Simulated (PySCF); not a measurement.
**Tl³⁺: atomic calculation**

Tl³⁺, configuration 1s2 2s2 2p6 3s2 3p6 3d10 4s2 4p6 4d10 4f14 5s2 5p6 5d10, multiplicity 1. Computed at this level: unrestricted BP86, aug-cc-pVDZ-PP with ECP60, scalar-relativistic core potential (PySCF).

**Input**
```python
from pyscf import gto, scf, dft, mp, cc
import basis_set_exchange as bse
txt = bse.get_basis("aug-cc-pVDZ-PP", elements=["Tl"], fmt="nwchem", header=False)
cut = txt.index("\nECP")
mol = gto.M(atom="Tl 0 0 0", charge=3, spin=0, symmetry="D2h",
            basis=gto.basis.parse(txt[:cut]),
            ecp={"Tl": gto.basis.parse_ecp(txt[cut:])})
mf = dft.UKS(mol, xc="B88,P86")
mf.irrep_nelec = {'Ag': (3, 3), 'B1g': (1, 1), 'B2g': (1, 1), 'B3g': (1, 1), 'B1u': (1, 1), 'B2u': (1, 1), 'B3u': (1, 1)}
mf.kernel()
```

The script is an equivalent of what the driver set up; the driver started from orbitals of its own, so the log can be shorter than this script's would be, and it computed the properties (radii, ⟨L²⟩, response) afterwards. It also set what the script leaves out: ang = 26. It held the occupations shell by shell, which the script's counts by irreducible representation don't always enforce.

The run was one of a batch that the task file lists, launched with:
```bash
OMP_NUM_THREADS=1 python <driver script> TASK.json OUT
```

**Log (extracts)**
```
damping factor = 0
level_shift factor = 0
DIIS = <class 'pyscf.scf.diis.CDIIS'>
diis_start_cycle = 1
diis_space = 10
diis_damp = 0
SCF conv_tol = 1e-09
SCF conv_tol_grad = None
number electrons alpha = 9  beta = 9
XC functionals = B88,P86
    A. D. Becke.,  Phys. Rev. A 38, 3098 (1988)
    J. P. Perdew.,  Phys. Rev. B 33, 8822 (1986)
cycle= 1 E= -170.564180541786  delta_E= -0.00491  |g|= 0.00558  |ddm|= 0.148
cycle= 2 E= -170.564194908918  delta_E= -1.44e-05  |g|= 0.00207  |ddm|= 0.00941
cycle= 3 E= -170.564196789491  delta_E= -1.88e-06  |g|= 2.18e-05  |ddm|= 0.00254
cycle= 4 E= -170.564196789735  delta_E= -2.44e-10  |g|= 3.22e-08  |ddm|= 2.67e-05
converged SCF energy = -170.564196789735  <S^2> = -3.5527137e-15  2S+1 = 1
```

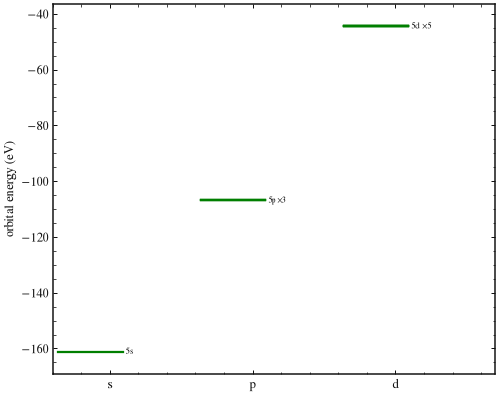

Fig. 1: Orbital energies of the mean field, from the top down to −161.1 eV, by angular momentum; ×n counts the orbitals under one label. The highest filled orbital is 5d at −44.5 eV, the lowest empty one s at −34.9 eV.

**What the run reported**

- outcome: converged
- total energy (valence electrons, under a core potential): −170.564197 hartree
- SCF iterations: 4
- hardware: 1 thread of Arm Neoverse V2, 23 GiB of memory available, shared host

**What is odd here**

The input is odd on purpose: angular grid far too coarse. The program ran to the end. The state is spherical (⟨L²⟩ = 0), so a coarse angular grid should matter little or not at all here.

Timing: the PySCF run behind this took 0.04 s (wall time) on one thread of Arm Neoverse V2. The machine was shared with other jobs. Work shared with other runs, such as the integrals, isn't counted.
